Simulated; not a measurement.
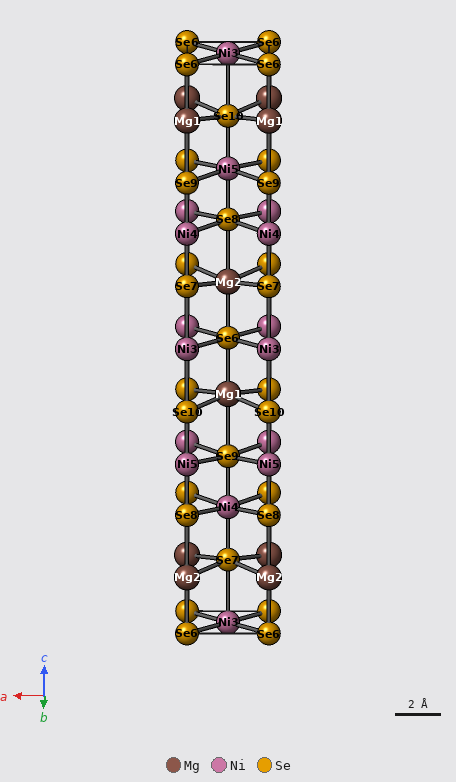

Figure 1. The starting structure (ball-and-stick view of the cell 2 times as large as that of the calculation, set on its symmetry axes, seen at an oblique angle; atoms are numbered from 1 in the order of the input). An atom can appear more than once, as a periodic image. Near neighbours in the periodic cell (some may lie outside the picture): Mg has 6 Se at 2.61 to 2.89 Å; Ni has 6 Se at 2.36 to 2.92 Å; Se has 2 Mg at 2.61 Å and 4 Ni at 2.59 Å; Se has 4 Mg at 2.61 Å and 2 Ni at 2.45 to 2.92 Å; Se has 1 Mg at 2.89 Å and 5 Ni at 2.36 to 2.59 Å.

## Geometry relaxation, with input and output: Mg₂Ni₃Se₅ (part 1 of 2)

The run: geometry relaxation of Mg₂Ni₃Se₅ (10 atoms in the cell). Method and program: DFT PBE, scalar-relativistic, plane waves, PAW, no spin polarisation.

The structure was made by a generator, so it may or may not be a known phase. Figures and captions count atoms from 1; the log counts them from 0 in places.

**The input**
```yaml
crystal:
  lattice:
    - [-1.8310686707, 1.8310686707, 13.2331377477]
    - [1.8310686707, -1.8310686707, 13.2331377477]
    - [1.8310686707, 1.8310686707, -13.2331377477]
  atoms:
    - { symbol: Mg, position: [0.9013002512, 0.9013002512, 0.0] }
    - { symbol: Mg, position: [0.0986997488, 0.0986997488, 0.0] }
    - { symbol: Ni, position: [0.5, 0.5, 0.0] }
    - { symbol: Ni, position: [0.7026301648, 0.7026301648, 0.0] }
    - { symbol: Ni, position: [0.2973698352, 0.2973698352, 0.0] }
    - { symbol: Se, position: [0.0, 0.0, 0.0] }
    - { symbol: Se, position: [0.6101651315, 0.6101651315, 0.0] }
    - { symbol: Se, position: [0.2080523969, 0.2080523969, 0.0] }
    - { symbol: Se, position: [0.7919476031, 0.7919476031, 0.0] }
    - { symbol: Se, position: [0.3898348685, 0.3898348685, 0.0] }
basis:
  ecutwfc: 420
kpoints:
  mp_grid: { grid: [14, 14, 14] }
hamiltonian:
  xc: pbe
scf:
  occupations: { method: gaussian, width: 0.1 }
output:
  forces: true
  stress: true
  eigenvalues: true
relax:
  adjacent_minimum: "off"
  f_tol: 0.01
  max_steps: 80
  cell: { stress_tol: 0.05 }
```

Launch command:
```bash
dft run input.yaml --threads 4 --pin off --max-ram 8192MiB --backend cpu --events-out ev --progress --plain --runs-dir out
```

**Output**
```
basis.fft_grid_basis auto: the FFT boxes are laid along the combinations [[1, 0, 1], [0, 1, 1], [0, 0, 1]] of the cell's own vectors, 3.662, 3.662 and 13.484 Å long. The dense box has 25×25×96 points. Along the cell's own vectors, as sized, it would have 96×96×96, 14.75 times as many. Of the 16 symmetry operations that the crystal satisfies within crystal.symmetry.tolerance (time reversal apart; of a slab, those that keep its plane) the dense box along the cell's own vectors carries 16, and the one as laid loses 12 of those. basis.fft_grid_basis: typed keeps the cell's own vectors: state it where this run's energies or levels are differenced outside the engine with another run's, or held beside a run that keeps those vectors.
Engine: dft, x86_64-unknown-linux-gnu
Pseudopotentials: kind: paw
Pseudopotential: Mg, paw, valence charge 10, recommended cutoff 420 eV (normal), Mg.paw
Pseudopotential: Ni, paw, valence charge 18, recommended cutoff 420 eV (normal), Ni.paw
Pseudopotential: Se, paw, valence charge 16, recommended cutoff 420 eV (normal), Se.paw
Functional definition: PBE
  parameter kappa = 0.804
  parameter beta = 0.06672455060314922
  exchange = pbe_x(kappa = kappa, mu = beta*pi^2/3)
  correlation = pbe_c(beta = beta)
Crystal: 10 atoms, lattice volume = 177.473 Å³
Basis set: ecut = 420 eV, 3473 PW (Γ), FFT grids on a1+a3, a2+a3, a3, exchange–correlation on 50×50×192 points (8 copies of the dense FFT grid, shifted against one another)
Bands: 93, of which v1, the nominal top of the filled ones, is band 77 counted from 1 (76 counted from 0)
Symmetry: 16 space group operations
Space group: I4/mmm (ITA 139), of the structure as read, at distance tolerance 5.6e-5 Å
k-points: 244 of 2744
Non-local potential: Mg, projectors of the file, l = 0: 3, l = 1: 2, l = 2: 1
Non-local potential: Ni, projectors of the file, l = 0: 3, l = 1: 2, l = 2: 3, l = 3: 1
Non-local potential: Se, projectors of the file, l = 0: 2, l = 1: 2, l = 2: 3, l = 3: 1
PAW form: soft (Blöchl's): semilocal exchange-correlation on the pseudo side does not see the compensation charge
PAW one-centre angular grid: Mg, 110 points (default); XC on 64 Gauss nodes
PAW one-centre angular grid: Ni, 590 points (default); XC on 64 Gauss nodes
PAW one-centre angular grid: Se, 590 points (default); XC on 64 Gauss nodes
Initial density: superposition of atomic densities (neutral atoms: chi_scale 0, normalization atom), corrected by the library's trained network
Initial wavefunctions: pseudopotential atomic-orbital guess
Functional: x = pbe(κ = 0.804, μ = 0.2195149727645171), c = pbe(β = 0.06672455060314922)
SCF iter   1: F=—  HF=-48717.050109 eV  |F-HF|=—  |Δ(HF+E_count)|=         —  Δρ=4.32e-3  dr2=3.63e-2  ethr=1.77e-3  ⟨swp⟩=5.6  Hψ=77895  notcnv=0  defer=335
preconditioner: auto → Kerker (q_TF=auto, 2.665 Å⁻¹)  [metal: Δε(μ)=0.004 eV  Ē_g=8.855 eV  σ=0.100 eV  W_gap=0.02  n_scr=62 (ndim 8)  ℏωp=22.3 eV  f_vac=0.002  D(μ)=5.48/eV (n_scr^D=32)]
SCF iter   2: F=—  HF=-48717.048759 eV  |F-HF|=—  |Δ(HF+E_count)|=   1.35e-3  Δρ=1.97e-3  dr2=2.05e-2  ethr=2.36e-5  ⟨swp⟩=2.0  Hψ=38574  notcnv=0  defer=538
SCF iter   3: F=—  HF=-48717.046843 eV  |F-HF|=—  |Δ(HF+E_count)|=   1.92e-3  Δρ=6.65e-4  dr2=8.32e-3  ethr=1.33e-5  ⟨swp⟩=1.1  Hψ=20516  notcnv=0  defer=538
SCF iter   4: F=—  HF=-48717.046221 eV  |F-HF|=—  |Δ(HF+E_count)|=   6.22e-4  Δρ=4.31e-4  dr2=1.78e-3  ethr=5.40e-6  ⟨swp⟩=2.0  Hψ=24349  notcnv=0  defer=538
SCF iter   5: F=—  HF=-48717.046120 eV  |F-HF|=—  |Δ(HF+E_count)|=   1.01e-4  Δρ=1.17e-4  dr2=2.30e-4  ethr=1.16e-6  ⟨swp⟩=1.1  Hψ=20516  notcnv=0  defer=538
SCF iter   6: F=—  HF=-48717.046111 eV  |F-HF|=—  |Δ(HF+E_count)|=   8.38e-6  Δρ=7.31e-5  dr2=2.14e-5  ethr=1.49e-7  ⟨swp⟩=1.7  Hψ=21001  notcnv=0  defer=538
SCF iter   7: F=—  HF=-48717.046031 eV  |F-HF|=—  |Δ(HF+E_count)|=   8.03e-5  Δρ=2.12e-5  dr2=3.23e-6  ethr=1.39e-8  ⟨swp⟩=2.1  Hψ=31945  notcnv=0  defer=538
SCF iter   8: F=—  HF=-48717.046031 eV  |F-HF|=—  |Δ(HF+E_count)|=   1.96e-7  Δρ=1.55e-5  dr2=1.63e-6  ethr=2.10e-9  ⟨swp⟩=2.0  Hψ=35447  notcnv=0  defer=538
SCF iter   9: F=—  HF=-48717.046031 eV  |F-HF|=—  |Δ(HF+E_count)|=   8.39e-8  Δρ=8.57e-6  dr2=2.81e-7  ethr=1.06e-9  ⟨swp⟩=2.4  Hψ=30694  notcnv=0  defer=538
SCF iter  10: F=-48717.046030 eV  HF=-48717.046031 eV  |F-HF|=6.16e-8  |Δ(HF+E_count)|=   2.53e-8  Δρ=4.31e-6  dr2=7.86e-8  ethr=6.49e-11  ⟨swp⟩=9.6  Hψ=101619  notcnv=0
SCF 1 converged in 10 iterations: F = -48717.046030 eV  dr2 = 7.86e-8
  greatest PAW one-centre occupation: 1.002 electrons in one spin orbital (limit 2), on the Ni atom at site 2 (counted from 0), in its partial waves of l = 1
relax step   1: F+E_penalty+E_count = -48717.04603049 eV  Δ(F+E_penalty+E_count) = +0.000e0 eV  max|allowed force component| = 8.804e-2 eV/Å  Δτ_max = 0.0000 Å  P = +0.129 GPa  Ω = 177.473 Å³  (10 SCF iters, dr2 threshold 1.00e-7 eV, accepted)
Crystal: 10 atoms, lattice volume = 177.975 Å³
Initial density: handed on by an earlier stage of this run
Initial wavefunctions: those handed on with the density
iter 1 solved again at ethr=4.13e-5 eV; its pass at ethr=3.10e-3 eV (dr2=6.37e-2 eV) is discarded
SCF iter   1: F=—  HF=-48717.052656 eV  |F-HF|=—  |Δ(HF+E_count)|=         —  Δρ=4.21e-3  dr2=6.26e-2  ethr=4.13e-5  ⟨swp⟩=2.0  Hψ=72201  notcnv=0
preconditioner: auto → Kerker (q_TF=auto, 2.663 Å⁻¹)  [metal: Δε(μ)=0.004 eV  Ē_g=8.824 eV  σ=0.100 eV  W_gap=0.02  n_scr=62 (ndim 8)  ℏωp=22.3 eV  f_vac=0.002  D(μ)=5.25/eV (n_scr^D=32)]
SCF iter   2: F=—  HF=-48717.050394 eV  |F-HF|=—  |Δ(HF+E_count)|=   2.26e-3  Δρ=2.03e-3  dr2=2.38e-2  ethr=4.07e-5  ⟨swp⟩=1.0  Hψ=22692  notcnv=0
SCF iter   3: F=—  HF=-48717.049067 eV  |F-HF|=—  |Δ(HF+E_count)|=   1.33e-3  Δρ=4.10e-4  dr2=3.25e-3  ethr=1.54e-5  ⟨swp⟩=1.2  Hψ=22775  notcnv=0
SCF iter   4: F=—  HF=-48717.048937 eV  |F-HF|=—  |Δ(HF+E_count)|=   1.30e-4  Δρ=2.84e-4  dr2=3.92e-4  ethr=2.11e-6  ⟨swp⟩=1.0  Hψ=22692  notcnv=0
SCF iter   5: F=—  HF=-48717.048797 eV  |F-HF|=—  |Δ(HF+E_count)|=   1.40e-4  Δρ=1.33e-4  dr2=1.58e-4  ethr=2.55e-7  ⟨swp⟩=2.0  Hψ=31755  notcnv=0
SCF iter   6: F=—  HF=-48717.048786 eV  |F-HF|=—  |Δ(HF+E_count)|=   1.11e-5  Δρ=6.98e-5  dr2=3.89e-5  ethr=1.03e-7  ⟨swp⟩=1.9  Hψ=23022  notcnv=0
SCF iter   7: F=—  HF=-48717.048783 eV  |F-HF|=—  |Δ(HF+E_count)|=   2.66e-6  Δρ=2.38e-5  dr2=2.05e-6  ethr=2.53e-8  ⟨swp⟩=1.3  Hψ=22840  notcnv=0
SCF iter   8: F=—  HF=-48717.048783 eV  |F-HF|=—  |Δ(HF+E_count)|=   3.82e-7  Δρ=1.46e-5  dr2=5.14e-7  ethr=3.15e-10  ⟨swp⟩=7.0  Hψ=100249  notcnv=0
SCF iter   9: F=-48717.048783 eV  HF=-48717.048783 eV  |F-HF|=1.21e-7  |Δ(HF+E_count)|=   1.48e-7  Δρ=6.92e-6  dr2=1.34e-7  ethr=3.15e-10  ⟨swp⟩=4.9  Hψ=83085  notcnv=0
SCF 2 converged in 9 iterations: F = -48717.048783 eV  dr2 = 1.34e-7
[... from here on the iterations of each SCF are left out, up to the last one ...]
relax step   2: F+E_penalty+E_count = -48717.04878262 eV  Δ(F+E_penalty+E_count) = -2.752e-3 eV  max|allowed force component| = 2.284e-2 eV/Å  Δτ_max = 0.0219 Å  P = -0.046 GPa  Ω = 177.975 Å³  energy of the carried Pulay correction = -6.429e-5 eV  (9 SCF iters, dr2 threshold 4.84e-7 eV, accepted)
Crystal: 10 atoms, lattice volume = 177.953 Å³
preconditioner: auto → Kerker (q_TF=auto, 2.663 Å⁻¹)  [metal: Δε(μ)=0.004 eV  Ē_g=8.829 eV  σ=0.100 eV  W_gap=0.02  n_scr=62 (ndim 8)  ℏωp=22.3 eV  f_vac=0.002  D(μ)=5.33/eV (n_scr^D=32)]
SCF 3 converged in 8 iterations: F = -48717.049014 eV  dr2 = 1.25e-8
relax step   3: F+E_penalty+E_count = -48717.04901363 eV  Δ(F+E_penalty+E_count) = -2.310e-4 eV  max|allowed force component| = 1.818e-2 eV/Å  Δτ_max = 0.0044 Å  P = -0.019 GPa  Ω = 177.953 Å³  energy of the carried Pulay correction = -6.144e-5 eV  (8 SCF iters, dr2 threshold 3.26e-8 eV, accepted)
Crystal: 10 atoms, lattice volume = 178.392 Å³
Basis set: ecut = 420 eV, 3505 PW (Γ), FFT grids on a1+a3, a2+a3, a3, exchange–correlation on 50×50×192 points (8 copies of the dense FFT grid, shifted against one another)
preconditioner: auto → Kerker (q_TF=auto, 2.662 Å⁻¹)  [metal: Δε(μ)=0.007 eV  Ē_g=8.809 eV  σ=0.100 eV  W_gap=0.04  n_scr=62 (ndim 8)  ℏωp=22.2 eV  f_vac=0.002  D(μ)=5.03/eV (n_scr^D=32)]
the search or the solves at the SCF's close seem to have found levels that the self-consistency loop had missed (the run counts 2). By its estimate they hold under 1e-12 electrons; where the run keeps them, the occupations were computed again with them
SCF 4 converged in 12 iterations: F = -48717.049408 eV  dr2 = 3.02e-9
relax step   4: F+E_penalty+E_count = -48717.04940773 eV  Δ(F+E_penalty+E_count) = -3.941e-4 eV  max|allowed force component| = 2.316e-2 eV/Å  Δτ_max = 0.0186 Å  P = -0.109 GPa  Ω = 178.392 Å³  energy of the carried Pulay correction = -1.175e-4 eV  (12 SCF iters, dr2 threshold 2.07e-8 eV, accepted)
Crystal: 10 atoms, lattice volume = 178.713 Å³
preconditioner: auto → Kerker (q_TF=auto, 2.661 Å⁻¹)  [metal: Δε(μ)=0.011 eV  Ē_g=8.805 eV  σ=0.100 eV  W_gap=0.06  n_scr=62 (ndim 8)  ℏωp=22.2 eV  f_vac=0.002  D(μ)=4.79/eV (n_scr^D=32)]
the search or the solves at the SCF's close seem to have found levels that the self-consistency loop had missed (the run counts 2). By its estimate they hold under 1e-12 electrons; where the run keeps them, the occupations were computed again with them
SCF 5 converged in 11 iterations: F = -48717.050487 eV  dr2 = 4.98e-8
relax step   5: F+E_penalty+E_count = -48717.05048713 eV  Δ(F+E_penalty+E_count) = -1.079e-3 eV  max|allowed force component| = 2.239e-2 eV/Å  Δτ_max = 0.0187 Å  P = -0.096 GPa  Ω = 178.713 Å³  energy of the carried Pulay correction = -1.584e-4 eV  (11 SCF iters, dr2 threshold 1.05e-7 eV, accepted)
Crystal: 10 atoms, lattice volume = 179.731 Å³
Basis set: ecut = 420 eV, 3513 PW (Γ), FFT grids on a1+a3, a2+a3, a3, exchange–correlation on 50×50×192 points (8 copies of the dense FFT grid, shifted against one another)
preconditioner: auto → Kerker (q_TF=auto, 2.659 Å⁻¹)  [metal: Δε(μ)=0.002 eV  Ē_g=8.776 eV  σ=0.100 eV  W_gap=0.01  n_scr=62 (ndim 8)  ℏωp=22.2 eV  f_vac=0.003  D(μ)=3.45/eV (n_scr^D=24)]
SCF 6 converged in 14 iterations: F = -48717.051680 eV  dr2 = 8.32e-9
relax step   6: F+E_penalty+E_count = -48717.05167964 eV  Δ(F+E_penalty+E_count) = -1.193e-3 eV  max|allowed force component| = 4.401e-2 eV/Å  Δτ_max = 0.0784 Å  P = +0.110 GPa  Ω = 179.731 Å³  energy of the carried Pulay correction = -2.874e-4 eV  (14 SCF iters, dr2 threshold 4.42e-8 eV, accepted)
Crystal: 10 atoms, lattice volume = 179.729 Å³
preconditioner: auto → Kerker (q_TF=auto, 2.659 Å⁻¹)  [metal: Δε(μ)=0.003 eV  Ē_g=8.803 eV  σ=0.100 eV  W_gap=0.02  n_scr=62 (ndim 8)  ℏωp=22.2 eV  f_vac=0.002  D(μ)=6.10/eV (n_scr^D=46)]
SCF 7 converged in 10 iterations: F = -48717.052038 eV  dr2 = 1.42e-7
relax step   7: F+E_penalty+E_count = -48717.05203844 eV  Δ(F+E_penalty+E_count) = -3.588e-4 eV  max|allowed force component| = 1.869e-2 eV/Å  Δτ_max = 0.0229 Å  P = -0.039 GPa  Ω = 179.729 Å³  energy of the carried Pulay correction = -2.872e-4 eV  (10 SCF iters, dr2 threshold 1.84e-7 eV, accepted)
Crystal: 10 atoms, lattice volume = 179.715 Å³
preconditioner: auto → Kerker (q_TF=auto, 2.659 Å⁻¹)  [metal: Δε(μ)=0.001 eV  Ē_g=8.787 eV  σ=0.100 eV  W_gap=0.00  n_scr=62 (ndim 8)  ℏωp=22.2 eV  f_vac=0.002  D(μ)=4.93/eV (n_scr^D=32)]
the search or the solves at the SCF's close seem to have found levels that the self-consistency loop had missed (the run counts 1). By its estimate they hold under 1e-12 electrons; where the run keeps them, the occupations were computed again with them
SCF 8 converged in 11 iterations: F = -48717.052219 eV  dr2 = 1.68e-8
relax step   8: F+E_penalty+E_count = -48717.05221907 eV  Δ(F+E_penalty+E_count) = -1.806e-4 eV  max|allowed force component| = 1.994e-3 eV/Å  Δτ_max = 0.0079 Å  P = +0.019 GPa  Ω = 179.715 Å³  energy of the carried Pulay correction = -2.855e-4 eV  (11 SCF iters, dr2 threshold 2.22e-8 eV, accepted)
Crystal: 10 atoms, lattice volume = 179.984 Å³
preconditioner: auto → Kerker (q_TF=auto, 2.658 Å⁻¹)  [metal: Δε(μ)=0.001 eV  Ē_g=8.779 eV  σ=0.100 eV  W_gap=0.01  n_scr=62 (ndim 8)  ℏωp=22.1 eV  f_vac=0.003  D(μ)=4.90/eV (n_scr^D=32)]
the search or the solves at the SCF's close seem to have found levels that the self-consistency loop had missed (the run counts 2). By its estimate they hold under 1e-12 electrons; where the run keeps them, the occupations were computed again with them
SCF 9 converged in 14 iterations: F = -48717.052201 eV  dr2 = 6.84e-11
relax step   9: F+E_penalty+E_count = -48717.05220128 eV  Δ(F+E_penalty+E_count) = +1.779e-5 eV  max|allowed force component| = 2.298e-3 eV/Å  Δτ_max = 0.0088 Å  P = -0.014 GPa  Ω = 179.984 Å³  energy of the carried Pulay correction = -3.195e-4 eV  (14 SCF iters, accepted)
Initial wavefunctions: pseudopotential atomic-orbital guess (no wavefunctions were taken with the density)
iter 1 solved again at ethr=1.10e-7 eV; its pass at ethr=3.10e-3 eV (dr2=1.70e-4 eV) is discarded
SCF iter   1: F=—  HF=-48717.046326 eV  |F-HF|=—  |Δ(HF+E_count)|=         —  Δρ=6.32e-4  dr2=1.60e-5  ethr=1.10e-7  ⟨swp⟩=3.1  Hψ=141437  notcnv=0
preconditioner: auto → Kerker (q_TF=auto, 2.658 Å⁻¹)  [metal: Δε(μ)=0.001 eV  Ē_g=8.786 eV  σ=0.100 eV  W_gap=0.01  n_scr=62 (ndim 8)  ℏωp=22.1 eV  f_vac=0.002  D(μ)=5.25/eV (n_scr^D=32)]
SCF iter   2: F=—  HF=-48717.050852 eV  |F-HF|=—  |Δ(HF+E_count)|=   4.53e-3  Δρ=3.21e-4  dr2=4.02e-6  ethr=1.04e-8  ⟨swp⟩=2.0  Hψ=31799  notcnv=0
SCF iter   3: F=—  HF=-48717.052460 eV  |F-HF|=—  |Δ(HF+E_count)|=   1.61e-3  Δρ=1.65e-5  dr2=7.65e-8  ethr=2.61e-9  ⟨swp⟩=2.0  Hψ=29621  notcnv=0
SCF iter   4: F=—  HF=-48717.052463 eV  |F-HF|=—  |Δ(HF+E_count)|=   2.96e-6  Δρ=2.04e-6  dr2=7.02e-9  ethr=4.97e-11  ⟨swp⟩=2.0  Hψ=41442  notcnv=0
SCF iter   5: F=—  HF=-48717.052463 eV  |F-HF|=—  |Δ(HF+E_count)|=   2.70e-8  Δρ=7.53e-7  dr2=2.37e-9  ethr=4.56e-12  ⟨swp⟩=2.1  Hψ=38996  notcnv=0
SCF iter   6: F=—  HF=-48717.052463 eV  |F-HF|=—  |Δ(HF+E_count)|=   1.27e-9  Δρ=2.82e-7  dr2=8.31e-10  ethr=1.54e-12  ⟨swp⟩=2.3  Hψ=31912  notcnv=0
SCF iter   7: F=—  HF=-48717.052463 eV  |F-HF|=—  |Δ(HF+E_count)|=  7.28e-12  Δρ=1.38e-7  dr2=1.88e-10  ethr=1.00e-12  ⟨swp⟩=1.0  Hψ=22701  notcnv=0
SCF iter   8: F=-48717.052463 eV  HF=-48717.052463 eV  |F-HF|=5.09e-11  |Δ(HF+E_count)|=  1.46e-11  Δρ=7.47e-8  dr2=5.62e-11  ethr=1.00e-12  ⟨swp⟩=4.2  Hψ=69485  notcnv=0
SCF 10 converged in 8 iterations: F = -48717.052463 eV  dr2 = 5.62e-11
relax step  10: F+E_penalty+E_count = -48717.05246332 eV  Δ(F+E_penalty+E_count) = -2.620e-4 eV  max|allowed force component| = 2.287e-3 eV/Å  Δτ_max = 0.0000 Å  P = -0.014 GPa  Ω = 179.984 Å³  stress off target by 2.23e-2 GPa  SCF on the basis re-selected at this cell (its energy is not comparable with the rows above)  (8 SCF iters)
```

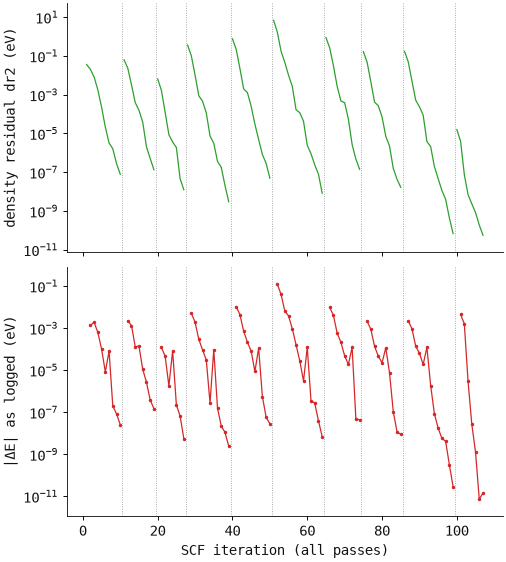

Figure 2. Convergence of the self-consistent field: density residual dr2 and size of the energy change against the SCF iteration. The dotted lines part the SCF passes of the relaxation: geometry steps, rejected trials and re-solves on a re-selected basis. The 10 passes take 8 to 14 iterations each, 107 in all.

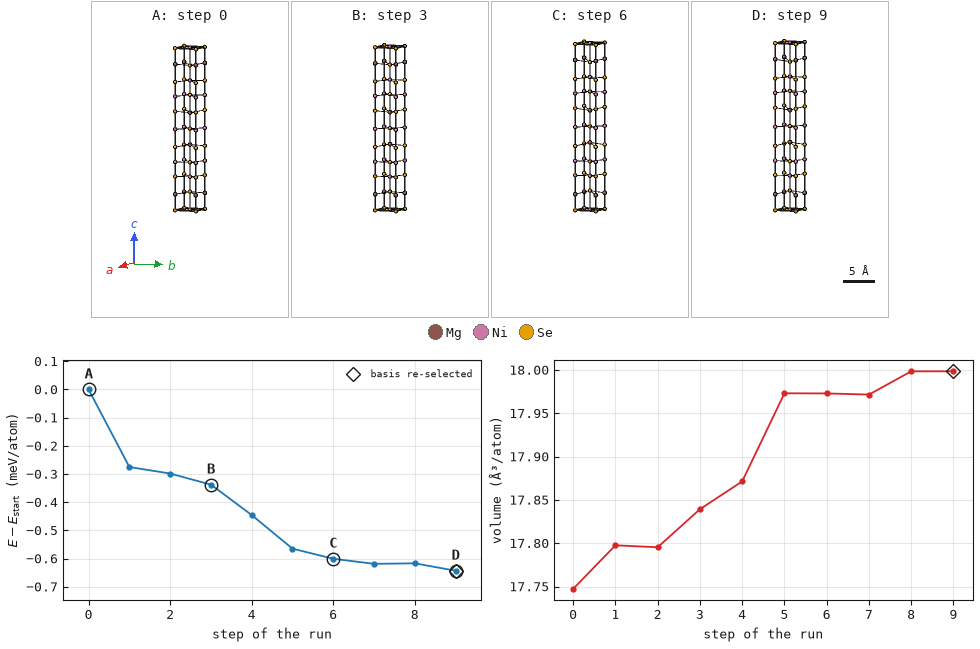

Figure 3. Frames of the relaxation (ball-and-stick view of the cell 2 times as large as that of the calculation, set on its symmetry axes, seen slightly off an axis) above the curves, on which the letters mark them (the first geometry is step 0 here and step 1 in the log).

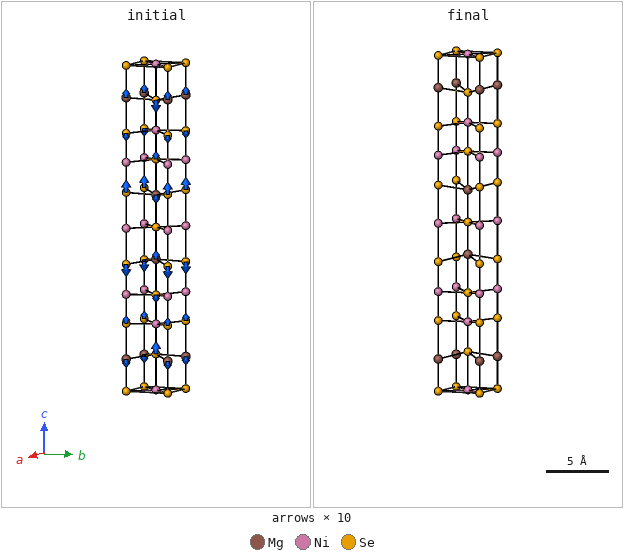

Figure 4. Before (left) and after (right) the relaxation, at one scale (ball-and-stick view of the cell 2 times as large as that of the calculation, set on its symmetry axes, seen slightly off an axis). The blue arrows give the displacements (without the part carried along by the change of the cell), magnified 10 times. After 8 geometry steps the energy has fallen by 0.6 meV per atom. The largest force component goes from 0.088 to 0.0023 eV/Å. Pressure: 0.13 GPa at the start and −0.01 GPa at the end. The largest moves relative to the cell, 0.11 Å, are those of Se7 and Se10. By element the largest moves are Se 0.11 Å, Mg 0.07 Å, Ni 0.01 Å. The volume changes by +1.4 %, with a = b 3.662 → 3.633 Å (−0.8 %), c 26.466 → 27.275 Å (+3.1 %). Among the contacts that change: Mg1–Se9 2.894 → 3.124 Å, Ni3–Se10 2.916 → 3.112 Å, Ni3–Se6 2.590 → 2.569 Å, Ni4–Se7 2.447 → 2.429 Å. Among the angles that change: Mg2–Se7–Mg2 166.6° → 158.2°, Se7–Mg2–Se7 166.6° → 158.2°, Mg2–Se7–Ni3 83.3° → 79.1°. The space group stays I4/mmm (No. 139). A last SCF at the same geometry on a re-selected plane-wave basis shifts the energy by next to nothing (0.0 meV per atom). (Atoms are counted from 1 in the order of the input.)

Time and hardware: the PBE cell relaxation behind this (10 atoms in its input) took 12 min on 4 threads of Intel Xeon Platinum 8259CL (Skylake/Cascade Lake), with a peak memory of 2.7 GiB. The host was shared, and the program was a development build.
